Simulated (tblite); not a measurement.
# C₆H₉OSi: geometry relaxation (part 1 of 4)

- system: C₆H₉OSi, multiplicity 2
- method: GFN2-xTB geometry optimisation, gas phase (tblite 0.8.0)

It belongs to a series of runs on one base structure; here: H removed from Si.

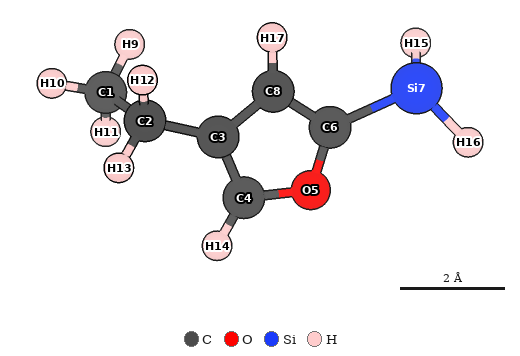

Fig. 1: The input geometry (ball-and-stick view, seen on its broad side; atoms are numbered from 1 in the order of the input).

Key numbers

```csv
quantity,value
outcome,converged
total energy,−630.3853 eV
hardware,"1 CPU thread, shared host"
wall time,1 s
peak memory,0.18 GiB
```

Input file
```
{"job": {"kind": "relax", "xc": "GFN2-xTB", "basis": "xTB"}, "charge": 0, "multiplicity": 2}
C     -2.485200     0.540900    -0.000800
C     -1.739300    -0.619800     0.629700
C     -0.274100    -0.531100     0.301500
C      0.386600    -1.056200    -0.790100
O      1.669400    -0.743300    -0.700600
C      1.882400    -0.015000     0.369400
Si     3.465400     0.709500     0.973900
C      0.681800     0.149600     1.042300
H     -2.108800     1.508700     0.381700
H     -3.564300     0.369300     0.282500
H     -2.351600     0.501700    -1.103200
H     -1.925000    -0.539000     1.718300
H     -2.161200    -1.561100     0.241200
H     -0.013100    -1.661400    -1.593500
H      3.422300     2.158700     0.640400
H      4.587600     0.095700     0.268200
H      0.520100     0.705100     1.978500
```

The first line tells a small driver script what to run in tblite; the rest is the geometry in Å.

Launch command:
```bash
OMP_NUM_THREADS=1 python <driver script> task.json out
```

What the program printed
```
step      E/eV     max force
  0    -629.94382    2.233
  1    -630.11044    0.848
  2    -630.15279    0.594
  3    -630.19561    0.552
  4    -630.22007    0.490
  5    -630.25053    0.326
  6    -630.26643    0.343
  7    -630.27531    0.175
  8    -630.27883    0.149
  9    -630.28128    0.137
 10    -630.28400    0.150
 11    -630.28746    0.154
 12    -630.29116    0.166
 13    -630.29443    0.138
 14    -630.29726    0.115
 15    -630.30018    0.148
 16    -630.30354    0.171
 17    -630.30730    0.146
 18    -630.31112    0.156
 19    -630.31489    0.140
 20    -630.31868    0.151
 21    -630.32226    0.126
 22    -630.32539    0.122
 23    -630.32863    0.126
 24    -630.33272    0.185
 25    -630.33771    0.195
 26    -630.34303    0.191
 27    -630.34779    0.165
 28    -630.35147    0.134
 29    -630.35388    0.136
 30    -630.35525    0.197
 31    -630.35646    0.098
 32    -630.35773    0.075
 33    -630.35986    0.099
 34    -630.36078    0.079
 35    -630.36214    0.091
 36    -630.36309    0.076
 37    -630.36419    0.083
 38    -630.36513    0.064
 39    -630.36609    0.083
 40    -630.36725    0.086
 41    -630.36879    0.117
 42    -630.37046    0.118
 43    -630.37186    0.086
 44    -630.37306    0.107
 45    -630.37428    0.134
 46    -630.37576    0.117
 47    -630.37701    0.077
 48    -630.37785    0.067
 49    -630.37848    0.065
 50    -630.37925    0.072
 51    -630.37997    0.057
 52    -630.38050    0.060
 53    -630.38091    0.053
 54    -630.38137    0.052
 55    -630.38183    0.047
 56    -630.38217    0.034
 57    -630.38234    0.026
 58    -630.38247    0.032
 59    -630.38266    0.039
 60    -630.38292    0.033
 61    -630.38313    0.032
 62    -630.38330    0.027
 63    -630.38346    0.029
 64    -630.38361    0.030
 65    -630.38374    0.021
 66    -630.38382    0.023
 67    -630.38389    0.020
 68    -630.38396    0.017
 69    -630.38403    0.018
 70    -630.38410    0.019
 71    -630.38415    0.022
 72    -630.38421    0.022
 73    -630.38428    0.018
 74    -630.38436    0.021
 75    -630.38444    0.021
 76    -630.38452    0.019
 77    -630.38460    0.020
 78    -630.38467    0.019
 79    -630.38473    0.016
 80    -630.38478    0.016
 81    -630.38483    0.014
 82    -630.38488    0.014
 83    -630.38494    0.015
 84    -630.38498    0.017
 85    -630.38502    0.019
 86    -630.38508    0.017
 87    -630.38514    0.016
 88    -630.38519    0.017
 89    -630.38522    0.011
 90    -630.38524    0.011
 91    -630.38525    0.010
```

Trajectory as extended XYZ (Å, eV, eV/Å), 48 of the 92 frames kept, from step=0 to step=91
```
17
Properties=species:S:1:pos:R:3:forces:R:3 step=0 energy=-629.94382
C    -2.4852    0.5409   -0.0008   -0.8850  -0.0030  -0.2970
C    -1.7393   -0.6198    0.6297    0.2750  -0.1090   0.1450
C    -0.2741   -0.5311    0.3015   -1.1750  -0.5090  -0.1470
C     0.3866   -1.0562   -0.7901   -1.1730  -0.0430   0.6530
O     1.6694   -0.7433   -0.7006    1.1160  -0.8540  -1.7350
C     1.8824   -0.0150    0.3694   -0.6090   0.9000   1.7510
Si    3.4654    0.7095    0.9739    0.4760   0.4660  -0.8750
C     0.6818    0.1496    1.0423    0.3380   0.5830   0.8390
H    -2.1088    1.5087    0.3817   -0.3890  -0.5520  -0.2430
H    -3.5643    0.3693    0.2825    0.9710   0.6970  -0.5680
H    -2.3516    0.5017   -1.1032   -0.3010   0.2040   0.7140
H    -1.9250   -0.5390    1.7183    0.3800  -0.3610  -0.4120
H    -2.1612   -1.5611    0.2412    0.1960   0.2240   0.2530
H    -0.0131   -1.6614   -1.5935    0.4350   0.1990   0.1600
H     3.4223    2.1587    0.6404    0.0550  -0.3130   0.3780
H     4.5876    0.0957    0.2682    0.1140  -0.0590   0.1580
H     0.5201    0.7051    1.9785    0.1760  -0.4710  -0.7730
17
Properties=species:S:1:pos:R:3:forces:R:3 step=2 energy=-630.15279
C    -2.5016    0.5396   -0.0059    0.1460  -0.1150   0.0410
C    -1.7396   -0.6213    0.6312   -0.1220   0.0700  -0.1010
C    -0.2922   -0.5390    0.3028   -0.1760  -0.0350   0.1400
C     0.3664   -1.0569   -0.7740    0.1970  -0.0850   0.0520
O     1.6861   -0.7558   -0.7264   -0.2950   0.1900   0.4170
C     1.8696   -0.0006    0.4004    0.0850  -0.0920  -0.1130
Si    3.4792    0.7225    0.9479    0.1120   0.1130  -0.5720
C     0.6806    0.1546    1.0522   -0.2290  -0.0970  -0.0010
H    -2.1211    1.4929    0.3744   -0.2370  -0.1880  -0.0990
H    -3.5431    0.3896    0.2667   -0.0970   0.4180  -0.2540
H    -2.3611    0.5077   -1.0858   -0.2140   0.1190   0.0690
H    -1.9134   -0.5500    1.7085    0.2450  -0.2510  -0.0270
H    -2.1560   -1.5559    0.2487    0.0370  -0.0450   0.1200
H    -0.0017   -1.6565   -1.5896    0.1990   0.0830   0.0850
H     3.4243    2.1519    0.6519    0.0730   0.0940   0.2510
H     4.5926    0.0929    0.2722    0.2660  -0.1440   0.0120
H     0.5239    0.6962    1.9643    0.0100  -0.0340  -0.0210
17
Properties=species:S:1:pos:R:3:forces:R:3 step=4 energy=-630.22007
C    -2.5018    0.5313   -0.0060   -0.0610   0.0070  -0.0130
C    -1.7493   -0.6200    0.6270    0.0980  -0.1550   0.0410
C    -0.3031   -0.5445    0.3097   -0.0470  -0.0060  -0.0120
C     0.3667   -1.0606   -0.7583    0.0950  -0.1300  -0.1410
O     1.6766   -0.7498   -0.7116   -0.0170   0.0240   0.1540
C     1.8646    0.0008    0.4093    0.0470   0.0240  -0.0670
Si    3.4923    0.7338    0.8976   -0.1320  -0.1940  -0.2560
C     0.6669    0.1478    1.0521    0.1040   0.1160   0.2280
H    -2.1405    1.4767    0.3661    0.1000   0.2810   0.1240
H    -3.5429    0.4267    0.2430   -0.4700   0.1350  -0.0350
H    -2.3792    0.5181   -1.0767   -0.0290   0.0040  -0.3440
H    -1.8920   -0.5717    1.7034    0.0440  -0.0980   0.1860
H    -2.1522   -1.5578    0.2595   -0.1110  -0.2320  -0.0440
H     0.0167   -1.6501   -1.5838    0.0910  -0.0280  -0.0030
H     3.4305    2.1581    0.6741    0.0810   0.3520   0.1290
H     4.6143    0.0813    0.2741    0.2950  -0.1500  -0.0930
H     0.5254    0.6918    1.9599   -0.0880   0.0500   0.1450
17
Properties=species:S:1:pos:R:3:forces:R:3 step=6 energy=-630.26643
C    -2.5104    0.5274   -0.0083   -0.2390   0.1790  -0.0610
C    -1.7554   -0.6302    0.6275   -0.0240  -0.0760   0.0290
C    -0.3073   -0.5489    0.3136   -0.0520   0.0510   0.0660
C     0.3698   -1.0684   -0.7465    0.0000  -0.0780  -0.1500
O     1.6710   -0.7458   -0.6938    0.2170  -0.1570  -0.2140
C     1.8587    0.0053    0.4159    0.0070   0.1250   0.0520
Si    3.4990    0.7342    0.8359    0.1020   0.0620  -0.0750
C     0.6605    0.1463    1.0621    0.0600   0.1280   0.1760
H    -2.1508    1.4793    0.3665    0.1340   0.0870   0.0580
H    -3.5702    0.4677    0.2193   -0.1110  -0.0680   0.0250
H    -2.3966    0.5271   -1.0886    0.0580  -0.0670  -0.0500
H    -1.8710   -0.5972    1.7102   -0.1070   0.0070   0.0840
H    -2.1560   -1.5744    0.2662   -0.0870  -0.1230  -0.0630
H     0.0382   -1.6488   -1.5818    0.0030  -0.1130  -0.0540
H     3.4420    2.1838    0.7031    0.1050  -0.0070   0.0930
H     4.6515    0.0621    0.2700    0.0480  -0.0030  -0.0670
H     0.5200    0.6926    1.9682   -0.1150   0.0510   0.1510
17
Properties=species:S:1:pos:R:3:forces:R:3 step=8 energy=-630.27883
C    -2.5211    0.5336   -0.0107   -0.0100  -0.0040   0.0280
C    -1.7603   -0.6351    0.6284   -0.0710   0.0520  -0.0430
C    -0.3069   -0.5484    0.3149   -0.0330   0.0260   0.0370
C     0.3717   -1.0717   -0.7469    0.0170  -0.0170  -0.0420
O     1.6769   -0.7500   -0.6949    0.0050   0.0030   0.0280
C     1.8586    0.0109    0.4170    0.0080   0.0490  -0.0060
Si    3.5055    0.7368    0.8162    0.1050   0.0610  -0.0360
C     0.6608    0.1504    1.0703    0.0160   0.0000  -0.0730
H    -2.1471    1.4840    0.3692    0.0210  -0.0680  -0.0240
H    -3.5844    0.4747    0.2148    0.0260  -0.0470   0.0110
H    -2.3984    0.5261   -1.0942    0.0180  -0.0340   0.1020
H    -1.8716   -0.6034    1.7157   -0.1220   0.0110  -0.0610
H    -2.1614   -1.5842    0.2649   -0.0220   0.0490  -0.0100
H     0.0434   -1.6551   -1.5847    0.0100  -0.0610   0.0340
H     3.4509    2.1906    0.7154    0.1130  -0.0610   0.0760
H     4.6638    0.0571    0.2651   -0.0140   0.0400  -0.0610
H     0.5126    0.6959    1.9790   -0.0670   0.0010   0.0410
17
Properties=species:S:1:pos:R:3:forces:R:3 step=10 energy=-630.28400
C    -2.5265    0.5359   -0.0097    0.0750  -0.0840   0.0410
C    -1.7663   -0.6339    0.6266    0.0490   0.0050  -0.0130
C    -0.3078   -0.5475    0.3153    0.0000   0.0140  -0.0050
C     0.3728   -1.0728   -0.7477    0.0060   0.0050   0.0420
O     1.6801   -0.7519   -0.6943   -0.0850   0.0740   0.0990
C     1.8608    0.0169    0.4163   -0.0290   0.0100   0.0000
Si    3.5143    0.7410    0.8069   -0.0360  -0.0660  -0.0060
C     0.6611    0.1540    1.0714   -0.0080  -0.0070  -0.0910
H    -2.1434    1.4819    0.3691   -0.0210  -0.0320  -0.0090
H    -3.5888    0.4732    0.2146    0.0110  -0.0080   0.0170
H    -2.3973    0.5228   -1.0901   -0.0090  -0.0060   0.0160
H    -1.8817   -0.6045    1.7137   -0.0940   0.0090  -0.0620
H    -2.1655   -1.5847    0.2630   -0.0110   0.0770  -0.0180
H     0.0457   -1.6627   -1.5840    0.0320  -0.0130   0.0910
H     3.4629    2.1898    0.7256    0.1080   0.0490   0.0630
H     4.6678    0.0580    0.2581    0.0300   0.0160  -0.0870
H     0.5048    0.6965    1.9848   -0.0180  -0.0470  -0.0790
17
Properties=species:S:1:pos:R:3:forces:R:3 step=12 energy=-630.29116
C    -2.5309    0.5335   -0.0061    0.0520  -0.0270  -0.0340
C    -1.7718   -0.6327    0.6232    0.1120  -0.0740   0.0440
C    -0.3102   -0.5456    0.3158   -0.0080   0.0010   0.0140
C     0.3737   -1.0743   -0.7437    0.0000  -0.0070   0.0560
O     1.6797   -0.7496   -0.6872   -0.0330   0.0490  -0.0160
C     1.8618    0.0278    0.4165   -0.0820  -0.0050   0.0260
Si    3.5259    0.7432    0.7882   -0.1250  -0.1010   0.0420
C     0.6585    0.1603    1.0689   -0.0310   0.0270  -0.0110
H    -2.1405    1.4757    0.3683   -0.0380   0.0510   0.0370
H    -3.5940    0.4728    0.2140    0.0200   0.0030   0.0370
H    -2.3975    0.5180   -1.0827   -0.0260   0.0140  -0.1210
H    -1.9033   -0.6071    1.7062   -0.0120   0.0030   0.0410
H    -2.1726   -1.5802    0.2587    0.0010   0.0030  -0.0660
H     0.0534   -1.6756   -1.5753    0.0330   0.0110   0.1020
H     3.4915    2.1926    0.7487    0.0930   0.0580   0.0510
H     4.6780    0.0600    0.2397    0.0240   0.0070  -0.1030
H     0.4915    0.6932    1.9866    0.0180  -0.0140  -0.0990
17
Properties=species:S:1:pos:R:3:forces:R:3 step=14 energy=-630.29726
C    -2.5310    0.5302   -0.0053    0.0060   0.0480  -0.0760
C    -1.7716   -0.6353    0.6226   -0.0320  -0.0350   0.0250
C    -0.3122   -0.5440    0.3173   -0.0210  -0.0410   0.0470
C     0.3747   -1.0759   -0.7369    0.0050  -0.0220   0.0200
O     1.6776   -0.7443   -0.6824    0.0300   0.0030  -0.0860
C     1.8584    0.0371    0.4171   -0.0420   0.0140  -0.0010
Si    3.5294    0.7399    0.7763   -0.0250  -0.0070   0.0450
C     0.6535    0.1674    1.0652   -0.0260   0.0230   0.0380
H    -2.1403    1.4727    0.3696   -0.0430   0.0440   0.0220
H    -3.5954    0.4709    0.2168    0.0690   0.0000   0.0220
H    -2.3990    0.5144   -1.0827   -0.0330   0.0280  -0.1010
H    -1.9241   -0.6086    1.7019    0.0770  -0.0270   0.0810
H    -2.1784   -1.5755    0.2500    0.0350  -0.0650  -0.0660
H     0.0615   -1.6871   -1.5611   -0.0020  -0.0240   0.0340
H     3.5235    2.1961    0.7724    0.0630  -0.0690   0.0470
H     4.6862    0.0637    0.2163   -0.0740   0.0370  -0.0720
H     0.4805    0.6904    1.9826    0.0140   0.0910   0.0220
17
Properties=species:S:1:pos:R:3:forces:R:3 step=15 energy=-630.30018
C    -2.5296    0.5296   -0.0070   -0.0060   0.0510  -0.0570
C    -1.7714   -0.6374    0.6233   -0.0970   0.0070  -0.0100
C    -0.3132   -0.5443    0.3190   -0.0130  -0.0550   0.0510
C     0.3753   -1.0769   -0.7333    0.0010  -0.0260   0.0010
O     1.6768   -0.7413   -0.6825    0.0250  -0.0020  -0.0540
C     1.8555    0.0410    0.4169   -0.0020   0.0330  -0.0250
Si    3.5287    0.7372    0.7746    0.0390   0.0320   0.0330
C     0.6505    0.1710    1.0639   -0.0130   0.0070   0.0420
H    -2.1415    1.4729    0.3709   -0.0380   0.0160  -0.0080
H    -3.5935    0.4690    0.2195    0.0710   0.0020  -0.0010
H    -2.4003    0.5135   -1.0862   -0.0310   0.0340  -0.0400
H    -1.9314   -0.6092    1.7024    0.1020  -0.0460   0.0470
H    -2.1798   -1.5747    0.2439    0.0500  -0.0670  -0.0370
H     0.0644   -1.6925   -1.5533   -0.0220  -0.0490  -0.0080
H     3.5390    2.1957    0.7831    0.0430  -0.1140   0.0480
H     4.6868    0.0668    0.2038   -0.1180   0.0470  -0.0530
H     0.4766    0.6916    1.9805    0.0090   0.1290   0.0720
17
Properties=species:S:1:pos:R:3:forces:R:3 step=17 energy=-630.30730
C    -2.5267    0.5303   -0.0137   -0.0160  -0.0010   0.0330
C    -1.7758   -0.6422    0.6236   -0.0600   0.0520  -0.0750
C    -0.3160   -0.5486    0.3259    0.0330  -0.0300   0.0280
C     0.3765   -1.0812   -0.7242   -0.0180  -0.0250  -0.0170
O     1.6752   -0.7335   -0.6839   -0.0340   0.0050   0.0730
C     1.8487    0.0531    0.4150    0.0390   0.0690  -0.0390
Si    3.5292    0.7317    0.7716    0.0720   0.0450   0.0170
C     0.6432    0.1801    1.0638    0.0310  -0.0240   0.0310
H    -2.1466    1.4747    0.3731    0.0070  -0.0280  -0.0740
H    -3.5861    0.4657    0.2252   -0.0130   0.0100  -0.0510
H    -2.4056    0.5140   -1.0966   -0.0090   0.0410   0.0910
H    -1.9421   -0.6145    1.7050    0.0930  -0.0700  -0.0840
H    -2.1799   -1.5768    0.2279    0.0500  -0.0180   0.0470
H     0.0705   -1.7088   -1.5353   -0.0480  -0.0690  -0.0540
H     3.5791    2.1889    0.8128   -0.0040  -0.1120   0.0540
H     4.6814    0.0765    0.1699   -0.1380   0.0230  -0.0430
H     0.4680    0.7026    1.9794    0.0130   0.1290   0.0610
17
Properties=species:S:1:pos:R:3:forces:R:3 step=19 energy=-630.31489
C    -2.5265    0.5308   -0.0190   -0.0230  -0.0470   0.0810
C    -1.7833   -0.6458    0.6189    0.1180  -0.0010  -0.0460
C    -0.3180   -0.5552    0.3360    0.0560   0.0530  -0.0250
C     0.3763   -1.0888   -0.7137   -0.0070  -0.0100   0.0040
O     1.6716   -0.7249   -0.6803   -0.0320  -0.0070   0.0930
C     1.8424    0.0736    0.4120   -0.0080   0.0390   0.0050
Si    3.5350    0.7287    0.7639   -0.0440  -0.0230   0.0310
C     0.6365    0.1902    1.0679    0.0350  -0.0020   0.0150
H    -2.1517    1.4748    0.3704    0.0670  -0.0050  -0.0670
H    -3.5816    0.4655    0.2261   -0.1290   0.0070  -0.0540
H    -2.4134    0.5179   -1.1023    0.0240   0.0260   0.0940
H    -1.9479   -0.6276    1.7018    0.0280  -0.0510  -0.1240
H    -2.1775   -1.5813    0.2131    0.0200   0.0240   0.0700
H     0.0762   -1.7326   -1.5171   -0.0290  -0.0070   0.0030
H     3.6275    2.1757    0.8548   -0.0410   0.0000   0.0650
H     4.6692    0.0875    0.1257   -0.0670  -0.0440  -0.0800
H     0.4582    0.7236    1.9814    0.0320   0.0480  -0.0640
17
Properties=species:S:1:pos:R:3:forces:R:3 step=21 energy=-630.32226
C    -2.5291    0.5286   -0.0189   -0.0380  -0.0150   0.0330
C    -1.7840   -0.6495    0.6106    0.1020  -0.0380   0.0260
C    -0.3169   -0.5578    0.3451    0.0030   0.0960  -0.0610
C     0.3763   -1.0975   -0.7019    0.0520   0.0190   0.0280
O     1.6671   -0.7169   -0.6709    0.0670  -0.0450  -0.0150
C     1.8351    0.0985    0.4094   -0.0260  -0.0520   0.0380
Si    3.5395    0.7246    0.7573   -0.0740  -0.0550   0.0220
C     0.6312    0.2019    1.0729   -0.0090   0.0540  -0.0300
H    -2.1519    1.4737    0.3625    0.0690   0.0080   0.0070
H    -3.5855    0.4652    0.2232   -0.0980  -0.0010  -0.0210
H    -2.4196    0.5234   -1.1007    0.0370  -0.0150   0.0060
H    -1.9536   -0.6454    1.6893   -0.0130  -0.0130   0.0060
H    -2.1736   -1.5842    0.2017    0.0090   0.0010   0.0100
H     0.0806   -1.7591   -1.4964    0.0090   0.0760   0.0780
H     3.6776    2.1604    0.9066   -0.0730   0.0530   0.0760
H     4.6504    0.0962    0.0708   -0.0440  -0.0730  -0.0930
H     0.4492    0.7499    1.9789    0.0260   0.0010  -0.1100
17
Properties=species:S:1:pos:R:3:forces:R:3 step=23 energy=-630.32863
C    -2.5321    0.5258   -0.0158   -0.0170   0.0280  -0.0370
C    -1.7780   -0.6530    0.6050   -0.0990   0.0070   0.0480
C    -0.3142   -0.5529    0.3473   -0.0490   0.0580  -0.0510
C     0.3800   -1.1021   -0.6923    0.0670   0.0410   0.0160
O     1.6680   -0.7142   -0.6642    0.1030  -0.0550  -0.0360
C     1.8293    0.1126    0.4085    0.0530  -0.0900   0.0230
Si    3.5372    0.7176    0.7610    0.0490  -0.0150  -0.0260
C     0.6278    0.2135    1.0732   -0.0260   0.0750  -0.0900
H    -2.1468    1.4731    0.3558    0.0000  -0.0370   0.0680
H    -3.5932    0.4624    0.2202    0.0410   0.0090   0.0050
H    -2.4206    0.5271   -1.0972    0.0190  -0.0530  -0.0340
H    -1.9556   -0.6594    1.6794   -0.0070   0.0090   0.1250
H    -2.1673   -1.5859    0.1946    0.0230  -0.0320  -0.0480
H     0.0812   -1.7731   -1.4767    0.0290   0.0700   0.0480
H     3.7053    2.1483    0.9483   -0.0950   0.0030   0.0750
H     4.6252    0.0989    0.0234   -0.0820  -0.0450  -0.0510
H     0.4466    0.7734    1.9690   -0.0090   0.0270  -0.0360
17
Properties=species:S:1:pos:R:3:forces:R:3 step=25 energy=-630.33771
C    -2.5365    0.5237   -0.0134    0.0430   0.0110  -0.0590
C    -1.7751   -0.6564    0.6026   -0.1820   0.0550   0.0210
C    -0.3135   -0.5397    0.3434   -0.0370  -0.0060   0.0030
C     0.3901   -1.1030   -0.6812   -0.0210   0.0320  -0.0290
O     1.6776   -0.7173   -0.6576    0.0060  -0.0390   0.0720
C     1.8280    0.1182    0.4098    0.1190  -0.0370   0.0040
Si    3.5355    0.7069    0.7685    0.1710   0.0740  -0.0580
C     0.6238    0.2327    1.0650    0.0140   0.0610  -0.0990
H    -2.1389    1.4697    0.3532   -0.0910  -0.0750   0.0970
H    -3.6012    0.4597    0.2162    0.1460   0.0360   0.0230
H    -2.4183    0.5273   -1.0947   -0.0100  -0.0720  -0.0340
H    -1.9544   -0.6745    1.6774    0.0060   0.0290   0.0970
H    -2.1561   -1.5901    0.1854    0.0270  -0.0130  -0.0500
H     0.0820   -1.7794   -1.4520    0.0340  -0.0230  -0.0790
H     3.7189    2.1346    0.9993   -0.0990  -0.1010   0.0570
H     4.5845    0.0954   -0.0336   -0.0820   0.0000  -0.0040
H     0.4466    0.8043    1.9512   -0.0450   0.0670   0.0360
```

Hardware used: one thread of Arm Neoverse N1. The machine was shared with other jobs.
